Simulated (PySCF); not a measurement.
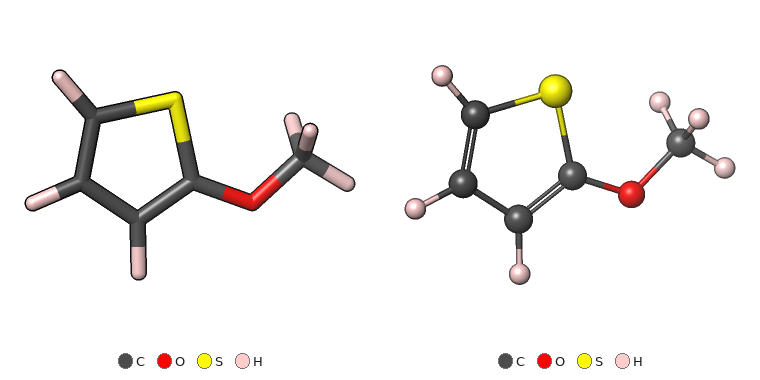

The same structure drawn twice, from different directions.

The computed structure is the end point of a PBE0-D3(BJ)/def2-SVP optimisation. No frequency run is at hand to confirm it as a minimum.

Describe the molecule.

It has 13 atoms: 5 carbon, 6 hydrogen, 1 oxygen and 1 sulfur (C₅H₆OS). Its SMILES string is `COc1cccs1`. Independent rings (smallest set): 1 of 5 members, 1 of them aromatic. Among its groups: ether. Coordination: 1 C tetrahedral; 1 O bent; 4 C trigonal planar; 1 S bent.

Run time: the PBE0-D3(BJ)/def2-SVP geometry optimisation behind this (13 atoms in its input) took 31 s of wall time on one thread (processor not recorded).
